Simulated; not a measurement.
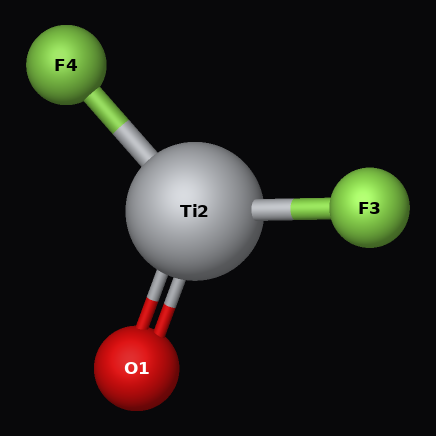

Atoms carry their numbers in the input. Charge 0, singlet. Computed geometry: PBE0-D4/def2-TZVP optimisation. No frequency run is at hand to confirm it as a minimum.

Give the bond lengths.

```
  bond  length (Å)
O1–Ti2       1.592
Ti2–F3       1.788
Ti2–F4       1.788
```

Time and hardware: the PBE0-D4/def2-TZVP relaxation behind this (4 atoms in its input) took 24 s of wall time on 2 threads of Arm Neoverse V1. The host was shared with other jobs. The program was a development build.
